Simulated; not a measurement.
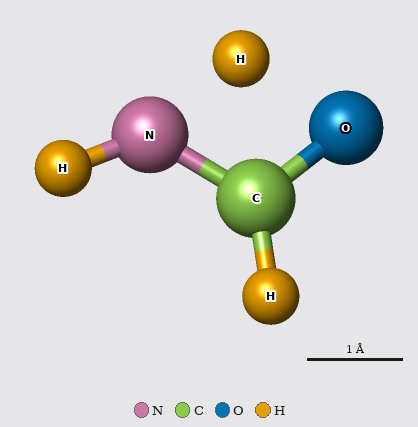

Fig. 1: The starting structure (ball-and-stick view, seen at a tilt). Bond lengths as drawn: C–H 1.10 Å, C–N 1.30 Å, C–O 1.28 Å and H–N 1.02 Å.

## Molecular dynamics, with input and output: CH$_{3}$NO (part 1 of 5)

The run: molecular dynamics of CH$_{3}$NO. Method and program: UKS PBE0/cc-pVDZ.

It belongs to a series of runs on one base structure; here: dynamics from the highest image of the converged band.

## Input file
```yaml
crystal:
  periodic: [false, false, false]
  atoms:
    - { symbol: "N", position_ang: [-0.771164, -0.228482, 0.049112] }
    - { symbol: C, position_ang: [0.442332, 0.135762, -0.249659] }
    - { symbol: O, position_ang: [1.128423, 0.195158, 0.825942] }
    - { symbol: H, position_ang: [-1.526604, -0.354103, -0.618725] }
    - { symbol: H, position_ang: [0.861083, 0.365769, -1.239062] }
    - { symbol: H, position_ang: [-0.09197, -0.178103, 1.186091] }
magnetization:
  spin_polarized: true
basis:
  gaussian: { orbitals: cc-pVDZ }
hamiltonian:
  xc: pbe0
md:
  timestep: 0.5
  n_steps: 200
  ensemble: nve
  temperature: 100.0
  initial_velocities: maxwell_boltzmann
  seed: 3832
```

Command:
```bash
dft run input.yaml --threads 1 --pin off --max-ram 2048MiB --backend cpu --events-out ev --progress --plain --runs-dir out
```

## What the program printed
```
Engine: dft, aarch64-unknown-linux-gnu
Functional definition: PBE0
  parameter a = 0.25
  parameter kappa = 0.804
  parameter beta = 0.06672455060314922
  exchange = (1 - a)*pbe_x(kappa = kappa, mu = beta*pi^2/3) + a*exact_x
  correlation = pbe_c(beta = beta)
606 factors; integrals over basis functions are off by at most 3.4e-4 eV
mean field evaluation 1: about -4612.1743 eV, gradient 3.3e1 eV
mean field evaluation 2: about -4609.8228 eV, gradient 4.1e1 eV
mean field evaluation 4: about -4616.2349 eV, gradient 1.9e0 eV
mean field evaluation 8: about -4616.2753 eV, gradient 2.5e-2 eV
mean field -4616.27529454 eV, -169.6449880505 hartree, gradient 2.2e-5 eV, S^2 0.000000; 0 other end points of the search recorded, 0 dependent functions left out
the calculation of the forces begins
reference -4616.27531175 eV, -169.6449886830 hartree; 12, 12 occupied and 45, 45 virtual orbitals, 606 factors
md step     0: t =     0.00 fs  T =   100.0 K  F+E_penalty+E_count = -4616.27529454 eV  E_kin = 0.051704 eV  conserved = -4616.22359054 eV  (27 SCF iters)
these checks for a lower state are left out or cut short: starts, cluster_reference, orbital_swaps, neighbouring_geometries, increment
606 factors; integrals over basis functions are off by at most 3.3e-4 eV
mean field evaluation 16: about -4616.2724 eV, gradient 3.5e-1 eV
mean field -4616.27322275 eV, -169.6449119136 hartree, gradient 8.0e-6 eV, S^2 0.000000; 0 other end points of the search recorded, 0 dependent functions left out
the calculation of the forces begins
reference -4616.27323997 eV, -169.6449125465 hartree; 12, 12 occupied and 45, 45 virtual orbitals, 606 factors
md step     1: t =     0.50 fs  T =    96.1 K  F+E_penalty+E_count = -4616.27322275 eV  E_kin = 0.049671 eV  conserved = -4616.22355197 eV  (28 SCF iters)
[... from here on the SCF iterations and repeated set-up lines of each step are left out, up to the last step ...]
md step     2: t =     1.00 fs  T =    85.3 K  F+E_penalty+E_count = -4616.26756874 eV  E_kin = 0.044106 eV  conserved = -4616.22346307 eV  (27 SCF iters)
md step     3: t =     1.50 fs  T =    70.3 K  F+E_penalty+E_count = -4616.25970785 eV  E_kin = 0.036356 eV  conserved = -4616.22335178 eV  (27 SCF iters)
md step     4: t =     2.00 fs  T =    54.4 K  F+E_penalty+E_count = -4616.25138049 eV  E_kin = 0.028132 eV  conserved = -4616.22324829 eV  (27 SCF iters)
md step     5: t =     2.50 fs  T =    40.7 K  F+E_penalty+E_count = -4616.24421553 eV  E_kin = 0.021039 eV  conserved = -4616.22317674 eV  (27 SCF iters)
md step     6: t =     3.00 fs  T =    31.3 K  F+E_penalty+E_count = -4616.23934533 eV  E_kin = 0.016195 eV  conserved = -4616.22315008 eV  (26 SCF iters)
md step     7: t =     3.50 fs  T =    27.1 K  F+E_penalty+E_count = -4616.23719730 eV  E_kin = 0.014029 eV  conserved = -4616.22316844 eV  (26 SCF iters)
md step     8: t =     4.00 fs  T =    27.6 K  F+E_penalty+E_count = -4616.23748896 eV  E_kin = 0.014268 eV  conserved = -4616.22322088 eV  (26 SCF iters)
md step     9: t =     4.50 fs  T =    31.2 K  F+E_penalty+E_count = -4616.23940271 eV  E_kin = 0.016114 eV  conserved = -4616.22328871 eV  (27 SCF iters)
md step    10: t =     5.00 fs  T =    35.8 K  F+E_penalty+E_count = -4616.24188472 eV  E_kin = 0.018535 eV  conserved = -4616.22335006 eV  (27 SCF iters)
md step    11: t =     5.50 fs  T =    39.9 K  F+E_penalty+E_count = -4616.24399286 eV  E_kin = 0.020608 eV  conserved = -4616.22338515 eV  (28 SCF iters)
md step    12: t =     6.00 fs  T =    42.2 K  F+E_penalty+E_count = -4616.24520474 eV  E_kin = 0.021822 eV  conserved = -4616.22338279 eV  (28 SCF iters)
md step    13: t =     6.50 fs  T =    43.0 K  F+E_penalty+E_count = -4616.24558549 eV  E_kin = 0.022240 eV  conserved = -4616.22334590 eV  (27 SCF iters)
md step    14: t =     7.00 fs  T =    43.4 K  F+E_penalty+E_count = -4616.24573156 eV  E_kin = 0.022438 eV  conserved = -4616.22329311 eV  (28 SCF iters)
md step    15: t =     7.50 fs  T =    44.9 K  F+E_penalty+E_count = -4616.24647525 eV  E_kin = 0.023223 eV  conserved = -4616.22325228 eV  (28 SCF iters)
md step    16: t =     8.00 fs  T =    48.8 K  F+E_penalty+E_count = -4616.24845554 eV  E_kin = 0.025209 eV  conserved = -4616.22324655 eV  (27 SCF iters)
md step    17: t =     8.50 fs  T =    55.1 K  F+E_penalty+E_count = -4616.25176759 eV  E_kin = 0.028487 eV  conserved = -4616.22328024 eV  (26 SCF iters)
md step    18: t =     9.00 fs  T =    63.0 K  F+E_penalty+E_count = -4616.25590112 eV  E_kin = 0.032567 eV  conserved = -4616.22333420 eV  (28 SCF iters)
md step    19: t =     9.50 fs  T =    70.9 K  F+E_penalty+E_count = -4616.26003397 eV  E_kin = 0.036659 eV  conserved = -4616.22337469 eV  (28 SCF iters)
md step    20: t =    10.00 fs  T =    77.7 K  F+E_penalty+E_count = -4616.26354446 eV  E_kin = 0.040173 eV  conserved = -4616.22337173 eV  (28 SCF iters)
md step    21: t =    10.50 fs  T =    83.5 K  F+E_penalty+E_count = -4616.26648041 eV  E_kin = 0.043169 eV  conserved = -4616.22331162 eV  (27 SCF iters)
md step    22: t =    11.00 fs  T =    90.1 K  F+E_penalty+E_count = -4616.26977521 eV  E_kin = 0.046574 eV  conserved = -4616.22320143 eV  (28 SCF iters)
md step    23: t =    11.50 fs  T =   100.7 K  F+E_penalty+E_count = -4616.27515040 eV  E_kin = 0.052089 eV  conserved = -4616.22306169 eV  (28 SCF iters)
md step    24: t =    12.00 fs  T =   119.7 K  F+E_penalty+E_count = -4616.28480886 eV  E_kin = 0.061894 eV  conserved = -4616.22291479 eV  (27 SCF iters)
md step    25: t =    12.50 fs  T =   151.5 K  F+E_penalty+E_count = -4616.30109259 eV  E_kin = 0.078317 eV  conserved = -4616.22277581 eV  (32 SCF iters)
md step    26: t =    13.00 fs  T =   200.4 K  F+E_penalty+E_count = -4616.32624864 eV  E_kin = 0.103598 eV  conserved = -4616.22265046 eV  (32 SCF iters)
md step    27: t =    13.50 fs  T =   270.4 K  F+E_penalty+E_count = -4616.36234881 eV  E_kin = 0.139810 eV  conserved = -4616.22253855 eV  (32 SCF iters)
md step    28: t =    14.00 fs  T =   365.3 K  F+E_penalty+E_count = -4616.41130792 eV  E_kin = 0.188864 eV  conserved = -4616.22244438 eV  (32 SCF iters)
md step    29: t =    14.50 fs  T =   488.3 K  F+E_penalty+E_count = -4616.47485658 eV  E_kin = 0.252468 eV  conserved = -4616.22238893 eV  (32 SCF iters)
md step    30: t =    15.00 fs  T =   641.8 K  F+E_penalty+E_count = -4616.55427671 eV  E_kin = 0.331851 eV  conserved = -4616.22242522 eV  (32 SCF iters)
md step    31: t =    15.50 fs  T =   825.9 K  F+E_penalty+E_count = -4616.64968200 eV  E_kin = 0.427035 eV  conserved = -4616.22264721 eV  (32 SCF iters)
md step    32: t =    16.00 fs  T =  1035.8 K  F+E_penalty+E_count = -4616.75870996 eV  E_kin = 0.535532 eV  conserved = -4616.22317751 eV  (33 SCF iters)
md step    33: t =    16.50 fs  T =  1258.6 K  F+E_penalty+E_count = -4616.87482441 eV  E_kin = 0.650725 eV  conserved = -4616.22409930 eV  (32 SCF iters)
md step    34: t =    17.00 fs  T =  1471.7 K  F+E_penalty+E_count = -4616.98624810 eV  E_kin = 0.760948 eV  conserved = -4616.22530017 eV  (32 SCF iters)
md step    35: t =    17.50 fs  T =  1646.8 K  F+E_penalty+E_count = -4617.07774235 eV  E_kin = 0.851455 eV  conserved = -4616.22628781 eV  (32 SCF iters)
md step    36: t =    18.00 fs  T =  1762.6 K  F+E_penalty+E_count = -4617.13759688 eV  E_kin = 0.911329 eV  conserved = -4616.22626763 eV  (32 SCF iters)
md step    37: t =    18.50 fs  T =  1824.3 K  F+E_penalty+E_count = -4617.16815173 eV  E_kin = 0.943260 eV  conserved = -4616.22489153 eV  (32 SCF iters)
md step    38: t =    19.00 fs  T =  1868.5 K  F+E_penalty+E_count = -4617.18932581 eV  E_kin = 0.966092 eV  conserved = -4616.22323378 eV  (29 SCF iters)
md step    39: t =    19.50 fs  T =  1934.4 K  F+E_penalty+E_count = -4617.22332597 eV  E_kin = 1.000179 eV  conserved = -4616.22314725 eV  (31 SCF iters)
md step    40: t =    20.00 fs  T =  2022.4 K  F+E_penalty+E_count = -4617.27055527 eV  E_kin = 1.045649 eV  conserved = -4616.22490677 eV  (32 SCF iters)
md step    41: t =    20.50 fs  T =  2088.5 K  F+E_penalty+E_count = -4617.30661704 eV  E_kin = 1.079841 eV  conserved = -4616.22677587 eV  (32 SCF iters)
md step    42: t =    21.00 fs  T =  2085.5 K  F+E_penalty+E_count = -4617.30553417 eV  E_kin = 1.078268 eV  conserved = -4616.22726571 eV  (32 SCF iters)
md step    43: t =    21.50 fs  T =  2000.2 K  F+E_penalty+E_count = -4617.26058581 eV  E_kin = 1.034199 eV  conserved = -4616.22638694 eV  (32 SCF iters)
md step    44: t =    22.00 fs  T =  1857.2 K  F+E_penalty+E_count = -4617.18515636 eV  E_kin = 0.960234 eV  conserved = -4616.22492267 eV  (32 SCF iters)
md step    45: t =    22.50 fs  T =  1698.9 K  F+E_penalty+E_count = -4617.10191909 eV  E_kin = 0.878379 eV  conserved = -4616.22353981 eV  (32 SCF iters)
md step    46: t =    23.00 fs  T =  1567.0 K  F+E_penalty+E_count = -4617.03277143 eV  E_kin = 0.810218 eV  conserved = -4616.22255335 eV  (32 SCF iters)
md step    47: t =    23.50 fs  T =  1492.3 K  F+E_penalty+E_count = -4616.99360703 eV  E_kin = 0.771554 eV  conserved = -4616.22205341 eV  (32 SCF iters)
md step    48: t =    24.00 fs  T =  1490.1 K  F+E_penalty+E_count = -4616.99252927 eV  E_kin = 0.770466 eV  conserved = -4616.22206280 eV  (32 SCF iters)
md step    49: t =    24.50 fs  T =  1560.2 K  F+E_penalty+E_count = -4617.02929357 eV  E_kin = 0.806671 eV  conserved = -4616.22262213 eV  (33 SCF iters)
md step    50: t =    25.00 fs  T =  1684.5 K  F+E_penalty+E_count = -4617.09474356 eV  E_kin = 0.870954 eV  conserved = -4616.22378971 eV  (32 SCF iters)
md step    51: t =    25.50 fs  T =  1827.3 K  F+E_penalty+E_count = -4617.17032243 eV  E_kin = 0.944787 eV  conserved = -4616.22553593 eV  (32 SCF iters)
md step    52: t =    26.00 fs  T =  1937.8 K  F+E_penalty+E_count = -4617.22939502 eV  E_kin = 1.001905 eV  conserved = -4616.22748967 eV  (32 SCF iters)
md step    53: t =    26.50 fs  T =  1964.1 K  F+E_penalty+E_count = -4617.24414511 eV  E_kin = 1.015521 eV  conserved = -4616.22862432 eV  (32 SCF iters)
md step    54: t =    27.00 fs  T =  1884.6 K  F+E_penalty+E_count = -4617.20185376 eV  E_kin = 0.974391 eV  conserved = -4616.22746317 eV  (32 SCF iters)
md step    55: t =    27.50 fs  T =  1743.9 K  F+E_penalty+E_count = -4617.12542149 eV  E_kin = 0.901676 eV  conserved = -4616.22374541 eV  (32 SCF iters)
md step    56: t =    28.00 fs  T =  1649.5 K  F+E_penalty+E_count = -4617.07320939 eV  E_kin = 0.852841 eV  conserved = -4616.22036873 eV  (32 SCF iters)
md step    57: t =    28.50 fs  T =  1690.7 K  F+E_penalty+E_count = -4617.09516175 eV  E_kin = 0.874150 eV  conserved = -4616.22101188 eV  (29 SCF iters)
md step    58: t =    29.00 fs  T =  1850.9 K  F+E_penalty+E_count = -4617.18189710 eV  E_kin = 0.956998 eV  conserved = -4616.22489919 eV  (32 SCF iters)
md step    59: t =    29.50 fs  T =  2024.9 K  F+E_penalty+E_count = -4617.27503993 eV  E_kin = 1.046977 eV  conserved = -4616.22806246 eV  (32 SCF iters)
md step    60: t =    30.00 fs  T =  2116.5 K  F+E_penalty+E_count = -4617.32291081 eV  E_kin = 1.094302 eV  conserved = -4616.22860916 eV  (32 SCF iters)
md step    61: t =    30.50 fs  T =  2096.3 K  F+E_penalty+E_count = -4617.31123175 eV  E_kin = 1.083855 eV  conserved = -4616.22737695 eV  (32 SCF iters)
md step    62: t =    31.00 fs  T =  1989.5 K  F+E_penalty+E_count = -4617.25437441 eV  E_kin = 1.028664 eV  conserved = -4616.22571066 eV  (32 SCF iters)
md step    63: t =    31.50 fs  T =  1840.5 K  F+E_penalty+E_count = -4617.17594193 eV  E_kin = 0.951607 eV  conserved = -4616.22433515 eV  (32 SCF iters)
md step    64: t =    32.00 fs  T =  1689.1 K  F+E_penalty+E_count = -4617.09679400 eV  E_kin = 0.873357 eV  conserved = -4616.22343674 eV  (33 SCF iters)
md step    65: t =    32.50 fs  T =  1562.9 K  F+E_penalty+E_count = -4617.03109902 eV  E_kin = 0.808107 eV  conserved = -4616.22299156 eV  (33 SCF iters)
md step    66: t =    33.00 fs  T =  1475.8 K  F+E_penalty+E_count = -4616.98602711 eV  E_kin = 0.763066 eV  conserved = -4616.22296159 eV  (31 SCF iters)
md step    67: t =    33.50 fs  T =  1428.7 K  F+E_penalty+E_count = -4616.96206102 eV  E_kin = 0.738705 eV  conserved = -4616.22335620 eV  (32 SCF iters)
md step    68: t =    34.00 fs  T =  1409.3 K  F+E_penalty+E_count = -4616.95288385 eV  E_kin = 0.728676 eV  conserved = -4616.22420749 eV  (32 SCF iters)
md step    69: t =    34.50 fs  T =  1392.0 K  F+E_penalty+E_count = -4616.94519731 eV  E_kin = 0.719728 eV  conserved = -4616.22546891 eV  (32 SCF iters)
md step    70: t =    35.00 fs  T =  1340.7 K  F+E_penalty+E_count = -4616.92003763 eV  E_kin = 0.693209 eV  conserved = -4616.22682850 eV  (32 SCF iters)
md step    71: t =    35.50 fs  T =  1219.9 K  F+E_penalty+E_count = -4616.85829055 eV  E_kin = 0.630762 eV  conserved = -4616.22752869 eV  (32 SCF iters)
md step    72: t =    36.00 fs  T =  1017.1 K  F+E_penalty+E_count = -4616.75248180 eV  E_kin = 0.525906 eV  conserved = -4616.22657549 eV  (33 SCF iters)
md step    73: t =    36.50 fs  T =   767.3 K  F+E_penalty+E_count = -4616.62056439 eV  E_kin = 0.396740 eV  conserved = -4616.22382411 eV  (33 SCF iters)
md step    74: t =    37.00 fs  T =   550.3 K  F+E_penalty+E_count = -4616.50568327 eV  E_kin = 0.284547 eV  conserved = -4616.22113599 eV  (32 SCF iters)
md step    75: t =    37.50 fs  T =   438.9 K  F+E_penalty+E_count = -4616.44796100 eV  E_kin = 0.226929 eV  conserved = -4616.22103235 eV  (29 SCF iters)
md step    76: t =    38.00 fs  T =   436.6 K  F+E_penalty+E_count = -4616.44919773 eV  E_kin = 0.225745 eV  conserved = -4616.22345312 eV  (33 SCF iters)
md step    77: t =    38.50 fs  T =   478.9 K  F+E_penalty+E_count = -4616.47350799 eV  E_kin = 0.247630 eV  conserved = -4616.22587767 eV  (32 SCF iters)
md step    78: t =    39.00 fs  T =   495.1 K  F+E_penalty+E_count = -4616.48254834 eV  E_kin = 0.255985 eV  conserved = -4616.22656301 eV  (33 SCF iters)
md step    79: t =    39.50 fs  T =   457.5 K  F+E_penalty+E_count = -4616.46226898 eV  E_kin = 0.236551 eV  conserved = -4616.22571820 eV  (33 SCF iters)
md step    80: t =    40.00 fs  T =   382.8 K  F+E_penalty+E_count = -4616.42227410 eV  E_kin = 0.197942 eV  conserved = -4616.22433222 eV  (33 SCF iters)
md step    81: t =    40.50 fs  T =   307.3 K  F+E_penalty+E_count = -4616.38204054 eV  E_kin = 0.158898 eV  conserved = -4616.22314228 eV  (34 SCF iters)
md step    82: t =    41.00 fs  T =   264.9 K  F+E_penalty+E_count = -4616.35939305 eV  E_kin = 0.136962 eV  conserved = -4616.22243150 eV  (35 SCF iters)
md step    83: t =    41.50 fs  T =   277.0 K  F+E_penalty+E_count = -4616.36542049 eV  E_kin = 0.143221 eV  conserved = -4616.22219911 eV  (35 SCF iters)
md step    84: t =    42.00 fs  T =   351.1 K  F+E_penalty+E_count = -4616.40387593 eV  E_kin = 0.181517 eV  conserved = -4616.22235853 eV  (28 SCF iters)
md step    85: t =    42.50 fs  T =   482.2 K  F+E_penalty+E_count = -4616.47219353 eV  E_kin = 0.249335 eV  conserved = -4616.22285806 eV  (32 SCF iters)
md step    86: t =    43.00 fs  T =   654.8 K  F+E_penalty+E_count = -4616.56227259 eV  E_kin = 0.338567 eV  conserved = -4616.22370540 eV  (33 SCF iters)
md step    87: t =    43.50 fs  T =   842.7 K  F+E_penalty+E_count = -4616.66062265 eV  E_kin = 0.435727 eV  conserved = -4616.22489526 eV  (33 SCF iters)
md step    88: t =    44.00 fs  T =  1011.0 K  F+E_penalty+E_count = -4616.74897511 eV  E_kin = 0.522737 eV  conserved = -4616.22623823 eV  (33 SCF iters)
md step    89: t =    44.50 fs  T =  1123.2 K  F+E_penalty+E_count = -4616.80787492 eV  E_kin = 0.580720 eV  conserved = -4616.22715529 eV  (33 SCF iters)
md step    90: t =    45.00 fs  T =  1158.8 K  F+E_penalty+E_count = -4616.82587482 eV  E_kin = 0.599140 eV  conserved = -4616.22673438 eV  (33 SCF iters)
md step    91: t =    45.50 fs  T =  1137.0 K  F+E_penalty+E_count = -4616.81244334 eV  E_kin = 0.587882 eV  conserved = -4616.22456175 eV  (33 SCF iters)
md step    92: t =    46.00 fs  T =  1121.6 K  F+E_penalty+E_count = -4616.80190848 eV  E_kin = 0.579927 eV  conserved = -4616.22198152 eV  (33 SCF iters)
md step    93: t =    46.50 fs  T =  1181.5 K  F+E_penalty+E_count = -4616.83238214 eV  E_kin = 0.610882 eV  conserved = -4616.22150008 eV  (29 SCF iters)
md step    94: t =    47.00 fs  T =  1328.5 K  F+E_penalty+E_count = -4616.91060861 eV  E_kin = 0.686889 eV  conserved = -4616.22371991 eV  (32 SCF iters)
md step    95: t =    47.50 fs  T =  1503.5 K  F+E_penalty+E_count = -4617.00382786 eV  E_kin = 0.777372 eV  conserved = -4616.22645631 eV  (33 SCF iters)
md step    96: t =    48.00 fs  T =  1629.2 K  F+E_penalty+E_count = -4617.06999692 eV  E_kin = 0.842366 eV  conserved = -4616.22763099 eV  (33 SCF iters)
md step    97: t =    48.50 fs  T =  1666.2 K  F+E_penalty+E_count = -4617.08854689 eV  E_kin = 0.861478 eV  conserved = -4616.22706881 eV  (33 SCF iters)
md step    98: t =    49.00 fs  T =  1623.9 K  F+E_penalty+E_count = -4617.06525350 eV  E_kin = 0.839615 eV  conserved = -4616.22563841 eV  (32 SCF iters)
md step    99: t =    49.50 fs  T =  1540.4 K  F+E_penalty+E_count = -4617.02057367 eV  E_kin = 0.796445 eV  conserved = -4616.22412870 eV  (33 SCF iters)
md step   100: t =    50.00 fs  T =  1459.4 K  F+E_penalty+E_count = -4616.97752809 eV  E_kin = 0.754575 eV  conserved = -4616.22295274 eV  (33 SCF iters)
md step   101: t =    50.50 fs  T =  1416.4 K  F+E_penalty+E_count = -4616.95463193 eV  E_kin = 0.732348 eV  conserved = -4616.22228351 eV  (33 SCF iters)
md step   102: t =    51.00 fs  T =  1432.0 K  F+E_penalty+E_count = -4616.96260472 eV  E_kin = 0.740406 eV  conserved = -4616.22219823 eV  (34 SCF iters)
md step   103: t =    51.50 fs  T =  1508.9 K  F+E_penalty+E_count = -4617.00287582 eV  E_kin = 0.780146 eV  conserved = -4616.22272974 eV  (33 SCF iters)
md step   104: t =    52.00 fs  T =  1630.9 K  F+E_penalty+E_count = -4617.06707996 eV  E_kin = 0.843225 eV  conserved = -4616.22385546 eV  (32 SCF iters)
md step   105: t =    52.50 fs  T =  1764.5 K  F+E_penalty+E_count = -4617.13774554 eV  E_kin = 0.912328 eV  conserved = -4616.22541775 eV  (32 SCF iters)
md step   106: t =    53.00 fs  T =  1865.4 K  F+E_penalty+E_count = -4617.19141743 eV  E_kin = 0.964470 eV  conserved = -4616.22694748 eV  (31 SCF iters)
md step   107: t =    53.50 fs  T =  1893.9 K  F+E_penalty+E_count = -4617.20669624 eV  E_kin = 0.979199 eV  conserved = -4616.22749713 eV  (32 SCF iters)
md step   108: t =    54.00 fs  T =  1842.6 K  F+E_penalty+E_count = -4617.17872357 eV  E_kin = 0.952701 eV  conserved = -4616.22602243 eV  (33 SCF iters)
md step   109: t =    54.50 fs  T =  1760.3 K  F+E_penalty+E_count = -4617.13296689 eV  E_kin = 0.910127 eV  conserved = -4616.22283963 eV  (32 SCF iters)
md step   110: t =    55.00 fs  T =  1734.9 K  F+E_penalty+E_count = -4617.11764647 eV  E_kin = 0.897014 eV  conserved = -4616.22063226 eV  (32 SCF iters)
md step   111: t =    55.50 fs  T =  1823.3 K  F+E_penalty+E_count = -4617.16459107 eV  E_kin = 0.942715 eV  conserved = -4616.22187598 eV  (29 SCF iters)
md step   112: t =    56.00 fs  T =  1992.9 K  F+E_penalty+E_count = -4617.25573133 eV  E_kin = 1.030403 eV  conserved = -4616.22532865 eV  (32 SCF iters)
md step   113: t =    56.50 fs  T =  2151.5 K  F+E_penalty+E_count = -4617.34022458 eV  E_kin = 1.112391 eV  conserved = -4616.22783348 eV  (32 SCF iters)
md step   114: t =    57.00 fs  T =  2225.6 K  F+E_penalty+E_count = -4617.37884018 eV  E_kin = 1.150722 eV  conserved = -4616.22811819 eV  (32 SCF iters)
```

Time and hardware: the PBE0/cc-pVDZ dynamics run behind this (6 atoms in its input) took 5.8 min of wall time on one thread of Arm Neoverse V2, with a peak memory of 0.12 GiB. The host was shared, and the program was a development build.
